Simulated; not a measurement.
# Atoms in CSeS

CSeS, monoclinic, space group Pc (No. 7), with a = 4.126 Å, b = 7.165 Å, c = 6.667 Å and β = 119.2°. Cell and atoms were relaxed with PBEsol.

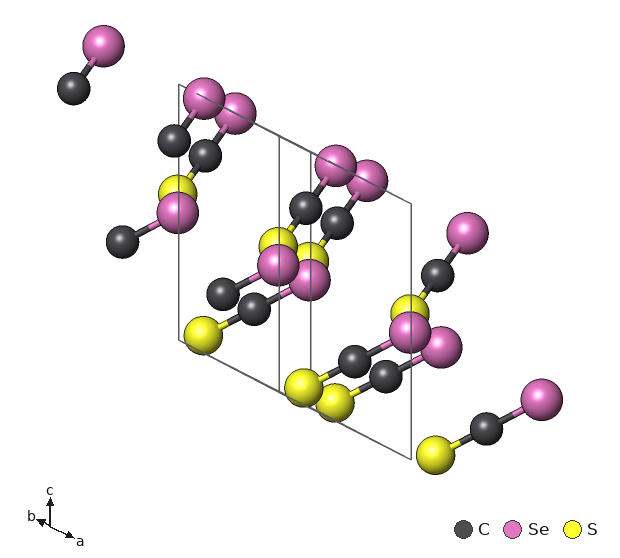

Thin lines mark the conventional cell. Atoms beyond the cell are drawn where they complete the neighbours of those inside.

Around each C lie one S and one Se, in a straight line, one at 1.56 Å and one at 1.70 Å. Each Se has one C neighbour, 1.70 Å away. Each S has one C neighbour, 1.56 Å away. The bonds drawn end within small groups of atoms, which aren't bound to one another.

The conventional cell holds 2 formula units in 172.0 Å³, which makes a density of 2.38 g/cm³. The structure was constructed for the calculation and doesn't come from an experiment.

Measured cost: 2.2 min on 4 threads of Arm Neoverse V1, shared host (cell relaxation, PBEsol, CSeS, 6 atoms, k-mesh 6×4×4, cutoff 420 eV).
